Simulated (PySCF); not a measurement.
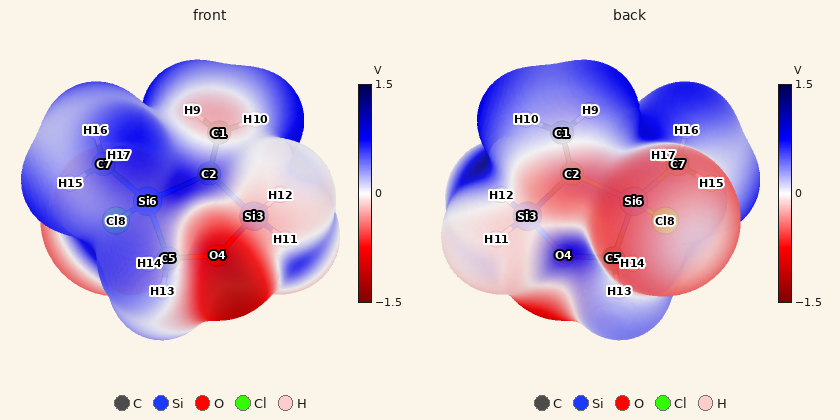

*C4H9ClOSi2. The electrostatic potential painted on the density surface at 0.001 e/bohr³, seen from the front and from behind; red is negative and blue positive.*

Geometry: GFN2-xTB.

The calculation used wB97X-D/def2-SVPD, SCF density, gas phase in PySCF.

```json
{"atom": "C", "x (Å)": "-1.6025", "y (Å)": "-1.7375", "z (Å)": "0.2549"}
{"atom": "C", "x (Å)": "-0.9974", "y (Å)": "-0.6146", "z (Å)": "-0.1108"}
{"atom": "Si", "x (Å)": "-1.8232", "y (Å)": "1.0154", "z (Å)": "-0.6238"}
{"atom": "O", "x (Å)": "-0.5257", "y (Å)": "1.9767", "z (Å)": "-0.8027"}
{"atom": "C", "x (Å)": "0.8010", "y (Å)": "1.4915", "z (Å)": "-0.8379"}
{"atom": "Si", "x (Å)": "0.8671", "y (Å)": "-0.3312", "z (Å)": "-0.2209"}
{"atom": "C", "x (Å)": "1.8106", "y (Å)": "-0.4921", "z (Å)": "1.4206"}
{"atom": "Cl", "x (Å)": "1.7636", "y (Å)": "-1.4888", "z (Å)": "-1.6337"}
{"atom": "H", "x (Å)": "-1.0575", "y (Å)": "-2.6297", "z (Å)": "0.5281"}
{"atom": "H", "x (Å)": "-2.6781", "y (Å)": "-1.8193", "z (Å)": "0.2930"}
{"atom": "H", "x (Å)": "-2.5285", "y (Å)": "0.8609", "z (Å)": "-1.8967"}
{"atom": "H", "x (Å)": "-2.6259", "y (Å)": "1.6210", "z (Å)": "0.4320"}
{"atom": "H", "x (Å)": "1.1695", "y (Å)": "1.5874", "z (Å)": "-1.8644"}
{"atom": "H", "x (Å)": "1.4034", "y (Å)": "2.1625", "z (Å)": "-0.2194"}
{"atom": "H", "x (Å)": "2.8605", "y (Å)": "-0.2428", "z (Å)": "1.2956"}
{"atom": "H", "x (Å)": "1.7585", "y (Å)": "-1.5098", "z (Å)": "1.7946"}
{"atom": "H", "x (Å)": "1.3975", "y (Å)": "0.1623", "z (Å)": "2.1816"}
```

**Which sites attract a positive test charge, and which a negative one?**

A positive charge is drawn to the negative regions and a negative charge to the positive ones. The most negative region (about −1.1 V, or −25 kcal/mol for a unit charge) lies over O4, the most positive (about +1.1 V, or +25 kcal/mol for a unit charge) over Si3. O4 is a likely acceptor of a hydrogen bond.

The TDDFT wB97X-D/def2-SVPD run behind this (17 atoms in its input) needed 73 s on one thread of Intel Xeon, with a peak memory of 1.1 GiB. The host was shared with other jobs, which can slow a run.
